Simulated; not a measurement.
## WHBrCl₅F: molecular dynamics (part 1 of 3)

The run: molecular dynamics of WHBrCl₅F. Method and program: RKS PBE/def2-SVP.

It belongs to a series of runs on one base structure; here: dynamics from the highest image of the converged band. Figures and captions count atoms from 1; the log counts them from 0 in places.

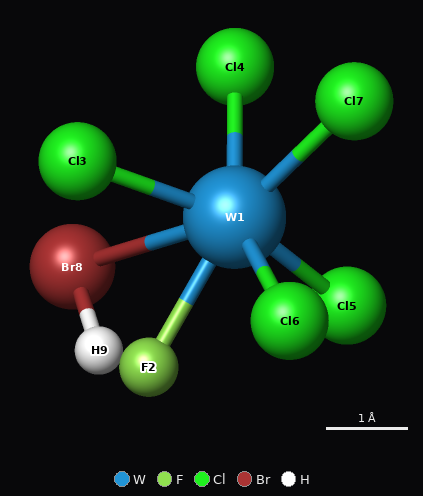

The starting structure (ball-and-stick view, seen at a tilt; atoms are numbered from 1 in the order of the input). Sticks mark near contacts. Bond lengths as drawn: Br–H 1.65 Å, Br–W 3.12 Å, Cl–W 2.29 to 2.34 Å and F–W 2.15 Å.

## Results in brief

```tsv
quantity	value
outcome	finished
mean temperature over the second half	51 K
trajectory	200 steps, 100 fs
ensemble	nve
temperature in the input	100.0 K
time step	0.5 fs
potential energy (last step)	−137156.9070 eV
mean-field energy (last step)	−137156.9070 eV
largest force (length of the vector) (last step)	0.479 eV/Å
hardware	4 threads of AMD EPYC (Zen 5), 16 GiB of memory available, shared host
wall time	4.7 min (CPU time 18 min)
peak memory	0.36 GiB
```

## Remarks

So short a trajectory is not equilibrated.

## Input file
```yaml
crystal:
  periodic: [false, false, false]
  atoms:
    - { symbol: W, position_ang: [0.157608, 0.145096, -0.155621] }
    - { symbol: F, position_ang: [0.597854, -0.436144, 1.862422] }
    - { symbol: Cl, position_ang: [2.434278, -0.007808, -0.34665] }
    - { symbol: Cl, position_ang: [0.159555, 2.230267, -1.22707] }
    - { symbol: Cl, position_ang: [-1.888453, 0.62222, 0.757328] }
    - { symbol: Cl, position_ang: [-0.172854, -2.164646, 0.008944] }
    - { symbol: Cl, position_ang: [-0.429807, -0.423827, -2.343208] }
    - { symbol: Br, position_ang: [1.019155, 2.252697, 1.976889] }
    - { symbol: H, position_ang: [0.869761, 0.643843, 2.287066] }
basis:
  gaussian: { orbitals: def2-SVP }
hamiltonian:
  xc: pbe
md:
  timestep: 0.5
  n_steps: 200
  ensemble: nve
  temperature: 100.0
  initial_velocities: maxwell_boltzmann
  seed: 2042
```

Run as:
```bash
dft run input.yaml --threads 4 --pin off --max-ram 5120MiB --backend cpu --events-out ev --progress --plain --runs-dir out
```

## The program's output
```
Engine: dft, x86_64-unknown-linux-gnu
Functional definition: PBE
  parameter kappa = 0.804
  parameter beta = 0.06672455060314922
  exchange = pbe_x(kappa = kappa, mu = beta*pi^2/3)
  correlation = pbe_c(beta = beta)
1833 factors; their error is unknown
mean field evaluation 1: about -137150.9835 eV, gradient 5.2e1 eV
mean field evaluation 2: about -136913.0194 eV, gradient 2.8e2 eV
mean field evaluation 4: about -137151.7134 eV, gradient 4.0e1 eV
mean field evaluation 8: about -137157.0936 eV, gradient 8.3e-1 eV
mean field evaluation 16: about -137156.9465 eV, gradient 2.3e-2 eV
mean field evaluation 32: about -137156.8404 eV, gradient 1.9e0 eV
mean field -137156.94648664 eV, -5040.4248150665 hartree, gradient 5.7e-5 eV, S^2 0.000000; 4 other end points of the search recorded, 0 dependent functions left out
the calculation of the forces begins
reference -137156.94655754 eV, -5040.4248176723 hartree; 72, 72 occupied and 101, 101 virtual orbitals, 1833 factors
md step     0: t =     0.00 fs  T =   100.0 K  F+E_penalty+E_count = -137156.94648664 eV  E_kin = 0.090482 eV  conserved = -137156.85600464 eV  (99 SCF iters)
these checks for a lower state are left out or cut short: starts, cluster_reference, orbital_swaps, neighbouring_geometries, increment
1833 factors; their error is unknown
mean field -137156.94637757 eV, -5040.4248110583 hartree, gradient 1.4e-5 eV, S^2 0.000000; 0 other end points of the search recorded, 0 dependent functions left out
the calculation of the forces begins
reference -137156.94644847 eV, -5040.4248136640 hartree; 72, 72 occupied and 101, 101 virtual orbitals, 1833 factors
md step     1: t =     0.50 fs  T =    99.9 K  F+E_penalty+E_count = -137156.94637757 eV  E_kin = 0.090373 eV  conserved = -137156.85600456 eV  (35 SCF iters)
[... from here on the SCF iterations and repeated set-up lines of each step are left out, up to the last step ...]
md step     2: t =     1.00 fs  T =    99.6 K  F+E_penalty+E_count = -137156.94613875 eV  E_kin = 0.090134 eV  conserved = -137156.85600449 eV  (35 SCF iters)
md step     3: t =     1.50 fs  T =    99.2 K  F+E_penalty+E_count = -137156.94577215 eV  E_kin = 0.089768 eV  conserved = -137156.85600405 eV  (35 SCF iters)
md step     4: t =     2.00 fs  T =    98.7 K  F+E_penalty+E_count = -137156.94528171 eV  E_kin = 0.089278 eV  conserved = -137156.85600378 eV  (35 SCF iters)
md step     5: t =     2.50 fs  T =    98.0 K  F+E_penalty+E_count = -137156.94467159 eV  E_kin = 0.088668 eV  conserved = -137156.85600344 eV  (35 SCF iters)
md step     6: t =     3.00 fs  T =    97.2 K  F+E_penalty+E_count = -137156.94394742 eV  E_kin = 0.087944 eV  conserved = -137156.85600337 eV  (34 SCF iters)
md step     7: t =     3.50 fs  T =    96.3 K  F+E_penalty+E_count = -137156.94311478 eV  E_kin = 0.087112 eV  conserved = -137156.85600293 eV  (34 SCF iters)
md step     8: t =     4.00 fs  T =    95.2 K  F+E_penalty+E_count = -137156.94218098 eV  E_kin = 0.086179 eV  conserved = -137156.85600244 eV  (35 SCF iters)
md step     9: t =     4.50 fs  T =    94.1 K  F+E_penalty+E_count = -137156.94115368 eV  E_kin = 0.085152 eV  conserved = -137156.85600193 eV  (35 SCF iters)
md step    10: t =     5.00 fs  T =    92.9 K  F+E_penalty+E_count = -137156.94004111 eV  E_kin = 0.084040 eV  conserved = -137156.85600142 eV  (35 SCF iters)
md step    11: t =     5.50 fs  T =    91.6 K  F+E_penalty+E_count = -137156.93885176 eV  E_kin = 0.082851 eV  conserved = -137156.85600089 eV  (35 SCF iters)
md step    12: t =     6.00 fs  T =    90.2 K  F+E_penalty+E_count = -137156.93759438 eV  E_kin = 0.081594 eV  conserved = -137156.85600033 eV  (35 SCF iters)
md step    13: t =     6.50 fs  T =    88.7 K  F+E_penalty+E_count = -137156.93627779 eV  E_kin = 0.080278 eV  conserved = -137156.85599983 eV  (35 SCF iters)
md step    14: t =     7.00 fs  T =    87.2 K  F+E_penalty+E_count = -137156.93491050 eV  E_kin = 0.078911 eV  conserved = -137156.85599925 eV  (35 SCF iters)
md step    15: t =     7.50 fs  T =    85.7 K  F+E_penalty+E_count = -137156.93350084 eV  E_kin = 0.077502 eV  conserved = -137156.85599865 eV  (35 SCF iters)
md step    16: t =     8.00 fs  T =    84.1 K  F+E_penalty+E_count = -137156.93205684 eV  E_kin = 0.076059 eV  conserved = -137156.85599819 eV  (35 SCF iters)
md step    17: t =     8.50 fs  T =    82.4 K  F+E_penalty+E_count = -137156.93058568 eV  E_kin = 0.074588 eV  conserved = -137156.85599777 eV  (35 SCF iters)
md step    18: t =     9.00 fs  T =    80.8 K  F+E_penalty+E_count = -137156.92909397 eV  E_kin = 0.073097 eV  conserved = -137156.85599737 eV  (35 SCF iters)
md step    19: t =     9.50 fs  T =    79.1 K  F+E_penalty+E_count = -137156.92758775 eV  E_kin = 0.071591 eV  conserved = -137156.85599703 eV  (35 SCF iters)
md step    20: t =    10.00 fs  T =    77.4 K  F+E_penalty+E_count = -137156.92607224 eV  E_kin = 0.070075 eV  conserved = -137156.85599674 eV  (35 SCF iters)
md step    21: t =    10.50 fs  T =    75.8 K  F+E_penalty+E_count = -137156.92455234 eV  E_kin = 0.068556 eV  conserved = -137156.85599676 eV  (35 SCF iters)
md step    22: t =    11.00 fs  T =    74.1 K  F+E_penalty+E_count = -137156.92303151 eV  E_kin = 0.067035 eV  conserved = -137156.85599650 eV  (35 SCF iters)
md step    23: t =    11.50 fs  T =    72.4 K  F+E_penalty+E_count = -137156.92151362 eV  E_kin = 0.065517 eV  conserved = -137156.85599630 eV  (35 SCF iters)
md step    24: t =    12.00 fs  T =    70.7 K  F+E_penalty+E_count = -137156.92000180 eV  E_kin = 0.064006 eV  conserved = -137156.85599611 eV  (34 SCF iters)
md step    25: t =    12.50 fs  T =    69.1 K  F+E_penalty+E_count = -137156.91849897 eV  E_kin = 0.062503 eV  conserved = -137156.85599594 eV  (34 SCF iters)
md step    26: t =    13.00 fs  T =    67.4 K  F+E_penalty+E_count = -137156.91700791 eV  E_kin = 0.061012 eV  conserved = -137156.85599575 eV  (35 SCF iters)
md step    27: t =    13.50 fs  T =    65.8 K  F+E_penalty+E_count = -137156.91553149 eV  E_kin = 0.059536 eV  conserved = -137156.85599557 eV  (35 SCF iters)
md step    28: t =    14.00 fs  T =    64.2 K  F+E_penalty+E_count = -137156.91407276 eV  E_kin = 0.058077 eV  conserved = -137156.85599546 eV  (36 SCF iters)
md step    29: t =    14.50 fs  T =    62.6 K  F+E_penalty+E_count = -137156.91263485 eV  E_kin = 0.056640 eV  conserved = -137156.85599529 eV  (36 SCF iters)
md step    30: t =    15.00 fs  T =    61.0 K  F+E_penalty+E_count = -137156.91122121 eV  E_kin = 0.055226 eV  conserved = -137156.85599490 eV  (36 SCF iters)
md step    31: t =    15.50 fs  T =    59.5 K  F+E_penalty+E_count = -137156.90983627 eV  E_kin = 0.053842 eV  conserved = -137156.85599462 eV  (36 SCF iters)
md step    32: t =    16.00 fs  T =    58.0 K  F+E_penalty+E_count = -137156.90848458 eV  E_kin = 0.052490 eV  conserved = -137156.85599448 eV  (36 SCF iters)
md step    33: t =    16.50 fs  T =    56.6 K  F+E_penalty+E_count = -137156.90717093 eV  E_kin = 0.051177 eV  conserved = -137156.85599414 eV  (36 SCF iters)
md step    34: t =    17.00 fs  T =    55.2 K  F+E_penalty+E_count = -137156.90590018 eV  E_kin = 0.049907 eV  conserved = -137156.85599290 eV  (36 SCF iters)
md step    35: t =    17.50 fs  T =    53.8 K  F+E_penalty+E_count = -137156.90468023 eV  E_kin = 0.048688 eV  conserved = -137156.85599252 eV  (36 SCF iters)
md step    36: t =    18.00 fs  T =    52.5 K  F+E_penalty+E_count = -137156.90351675 eV  E_kin = 0.047525 eV  conserved = -137156.85599212 eV  (36 SCF iters)
md step    37: t =    18.50 fs  T =    51.3 K  F+E_penalty+E_count = -137156.90241661 eV  E_kin = 0.046425 eV  conserved = -137156.85599168 eV  (36 SCF iters)
md step    38: t =    19.00 fs  T =    50.2 K  F+E_penalty+E_count = -137156.90138684 eV  E_kin = 0.045396 eV  conserved = -137156.85599121 eV  (36 SCF iters)
md step    39: t =    19.50 fs  T =    49.1 K  F+E_penalty+E_count = -137156.90043460 eV  E_kin = 0.044444 eV  conserved = -137156.85599079 eV  (36 SCF iters)
md step    40: t =    20.00 fs  T =    48.2 K  F+E_penalty+E_count = -137156.89956689 eV  E_kin = 0.043576 eV  conserved = -137156.85599056 eV  (36 SCF iters)
md step    41: t =    20.50 fs  T =    47.3 K  F+E_penalty+E_count = -137156.89878981 eV  E_kin = 0.042800 eV  conserved = -137156.85599021 eV  (36 SCF iters)
md step    42: t =    21.00 fs  T =    46.5 K  F+E_penalty+E_count = -137156.89810926 eV  E_kin = 0.042119 eV  conserved = -137156.85598991 eV  (36 SCF iters)
md step    43: t =    21.50 fs  T =    45.9 K  F+E_penalty+E_count = -137156.89753007 eV  E_kin = 0.041540 eV  conserved = -137156.85598974 eV  (36 SCF iters)
md step    44: t =    22.00 fs  T =    45.4 K  F+E_penalty+E_count = -137156.89705574 eV  E_kin = 0.041066 eV  conserved = -137156.85598960 eV  (36 SCF iters)
md step    45: t =    22.50 fs  T =    45.0 K  F+E_penalty+E_count = -137156.89668846 eV  E_kin = 0.040699 eV  conserved = -137156.85598957 eV  (36 SCF iters)
md step    46: t =    23.00 fs  T =    44.7 K  F+E_penalty+E_count = -137156.89642879 eV  E_kin = 0.040439 eV  conserved = -137156.85598964 eV  (36 SCF iters)
md step    47: t =    23.50 fs  T =    44.5 K  F+E_penalty+E_count = -137156.89627559 eV  E_kin = 0.040286 eV  conserved = -137156.85598982 eV  (36 SCF iters)
md step    48: t =    24.00 fs  T =    44.5 K  F+E_penalty+E_count = -137156.89622597 eV  E_kin = 0.040236 eV  conserved = -137156.85599010 eV  (36 SCF iters)
md step    49: t =    24.50 fs  T =    44.5 K  F+E_penalty+E_count = -137156.89627536 eV  E_kin = 0.040285 eV  conserved = -137156.85599047 eV  (36 SCF iters)
md step    50: t =    25.00 fs  T =    44.7 K  F+E_penalty+E_count = -137156.89641767 eV  E_kin = 0.040427 eV  conserved = -137156.85599093 eV  (36 SCF iters)
md step    51: t =    25.50 fs  T =    44.9 K  F+E_penalty+E_count = -137156.89664543 eV  E_kin = 0.040654 eV  conserved = -137156.85599147 eV  (36 SCF iters)
md step    52: t =    26.00 fs  T =    45.3 K  F+E_penalty+E_count = -137156.89695013 eV  E_kin = 0.040958 eV  conserved = -137156.85599207 eV  (35 SCF iters)
md step    53: t =    26.50 fs  T =    45.7 K  F+E_penalty+E_count = -137156.89732244 eV  E_kin = 0.041330 eV  conserved = -137156.85599267 eV  (36 SCF iters)
md step    54: t =    27.00 fs  T =    46.2 K  F+E_penalty+E_count = -137156.89775271 eV  E_kin = 0.041759 eV  conserved = -137156.85599328 eV  (90 SCF iters)
md step    55: t =    27.50 fs  T =    46.7 K  F+E_penalty+E_count = -137156.89823116 eV  E_kin = 0.042237 eV  conserved = -137156.85599387 eV  (36 SCF iters)
md step    56: t =    28.00 fs  T =    47.3 K  F+E_penalty+E_count = -137156.89874828 eV  E_kin = 0.042754 eV  conserved = -137156.85599446 eV  (36 SCF iters)
md step    57: t =    28.50 fs  T =    47.9 K  F+E_penalty+E_count = -137156.89929503 eV  E_kin = 0.043300 eV  conserved = -137156.85599496 eV  (36 SCF iters)
md step    58: t =    29.00 fs  T =    48.5 K  F+E_penalty+E_count = -137156.89986266 eV  E_kin = 0.043868 eV  conserved = -137156.85599485 eV  (36 SCF iters)
md step    59: t =    29.50 fs  T =    49.1 K  F+E_penalty+E_count = -137156.90044501 eV  E_kin = 0.044450 eV  conserved = -137156.85599524 eV  (36 SCF iters)
md step    60: t =    30.00 fs  T =    49.8 K  F+E_penalty+E_count = -137156.90103526 eV  E_kin = 0.045040 eV  conserved = -137156.85599556 eV  (36 SCF iters)
md step    61: t =    30.50 fs  T =    50.4 K  F+E_penalty+E_count = -137156.90162827 eV  E_kin = 0.045632 eV  conserved = -137156.85599579 eV  (35 SCF iters)
md step    62: t =    31.00 fs  T =    51.1 K  F+E_penalty+E_count = -137156.90222003 eV  E_kin = 0.046224 eV  conserved = -137156.85599599 eV  (35 SCF iters)
md step    63: t =    31.50 fs  T =    51.7 K  F+E_penalty+E_count = -137156.90280740 eV  E_kin = 0.046811 eV  conserved = -137156.85599602 eV  (35 SCF iters)
md step    64: t =    32.00 fs  T =    52.4 K  F+E_penalty+E_count = -137156.90338848 eV  E_kin = 0.047392 eV  conserved = -137156.85599610 eV  (36 SCF iters)
md step    65: t =    32.50 fs  T =    53.0 K  F+E_penalty+E_count = -137156.90396278 eV  E_kin = 0.047966 eV  conserved = -137156.85599701 eV  (36 SCF iters)
md step    66: t =    33.00 fs  T =    53.6 K  F+E_penalty+E_count = -137156.90452769 eV  E_kin = 0.048531 eV  conserved = -137156.85599681 eV  (36 SCF iters)
md step    67: t =    33.50 fs  T =    54.3 K  F+E_penalty+E_count = -137156.90508440 eV  E_kin = 0.049088 eV  conserved = -137156.85599679 eV  (36 SCF iters)
md step    68: t =    34.00 fs  T =    54.9 K  F+E_penalty+E_count = -137156.90563289 eV  E_kin = 0.049636 eV  conserved = -137156.85599676 eV  (36 SCF iters)
md step    69: t =    34.50 fs  T =    55.5 K  F+E_penalty+E_count = -137156.90617353 eV  E_kin = 0.050177 eV  conserved = -137156.85599674 eV  (36 SCF iters)
md step    70: t =    35.00 fs  T =    56.0 K  F+E_penalty+E_count = -137156.90670658 eV  E_kin = 0.050710 eV  conserved = -137156.85599659 eV  (36 SCF iters)
md step    71: t =    35.50 fs  T =    56.6 K  F+E_penalty+E_count = -137156.90723273 eV  E_kin = 0.051236 eV  conserved = -137156.85599673 eV  (35 SCF iters)
md step    72: t =    36.00 fs  T =    57.2 K  F+E_penalty+E_count = -137156.90775164 eV  E_kin = 0.051755 eV  conserved = -137156.85599674 eV  (35 SCF iters)
md step    73: t =    36.50 fs  T =    57.8 K  F+E_penalty+E_count = -137156.90826327 eV  E_kin = 0.052267 eV  conserved = -137156.85599677 eV  (34 SCF iters)
md step    74: t =    37.00 fs  T =    58.3 K  F+E_penalty+E_count = -137156.90876707 eV  E_kin = 0.052770 eV  conserved = -137156.85599683 eV  (35 SCF iters)
md step    75: t =    37.50 fs  T =    58.9 K  F+E_penalty+E_count = -137156.90926209 eV  E_kin = 0.053265 eV  conserved = -137156.85599691 eV  (35 SCF iters)
md step    76: t =    38.00 fs  T =    59.4 K  F+E_penalty+E_count = -137156.90974700 eV  E_kin = 0.053750 eV  conserved = -137156.85599702 eV  (35 SCF iters)
md step    77: t =    38.50 fs  T =    59.9 K  F+E_penalty+E_count = -137156.91022002 eV  E_kin = 0.054223 eV  conserved = -137156.85599715 eV  (35 SCF iters)
md step    78: t =    39.00 fs  T =    60.4 K  F+E_penalty+E_count = -137156.91067916 eV  E_kin = 0.054682 eV  conserved = -137156.85599746 eV  (35 SCF iters)
md step    79: t =    39.50 fs  T =    60.9 K  F+E_penalty+E_count = -137156.91112155 eV  E_kin = 0.055124 eV  conserved = -137156.85599764 eV  (34 SCF iters)
md step    80: t =    40.00 fs  T =    61.4 K  F+E_penalty+E_count = -137156.91154443 eV  E_kin = 0.055547 eV  conserved = -137156.85599781 eV  (34 SCF iters)
md step    81: t =    40.50 fs  T =    61.8 K  F+E_penalty+E_count = -137156.91194464 eV  E_kin = 0.055947 eV  conserved = -137156.85599802 eV  (34 SCF iters)
md step    82: t =    41.00 fs  T =    62.2 K  F+E_penalty+E_count = -137156.91231872 eV  E_kin = 0.056320 eV  conserved = -137156.85599825 eV  (34 SCF iters)
md step    83: t =    41.50 fs  T =    62.6 K  F+E_penalty+E_count = -137156.91266199 eV  E_kin = 0.056664 eV  conserved = -137156.85599754 eV  (34 SCF iters)
md step    84: t =    42.00 fs  T =    63.0 K  F+E_penalty+E_count = -137156.91297241 eV  E_kin = 0.056975 eV  conserved = -137156.85599768 eV  (33 SCF iters)
md step    85: t =    42.50 fs  T =    63.3 K  F+E_penalty+E_count = -137156.91324543 eV  E_kin = 0.057247 eV  conserved = -137156.85599797 eV  (34 SCF iters)
```
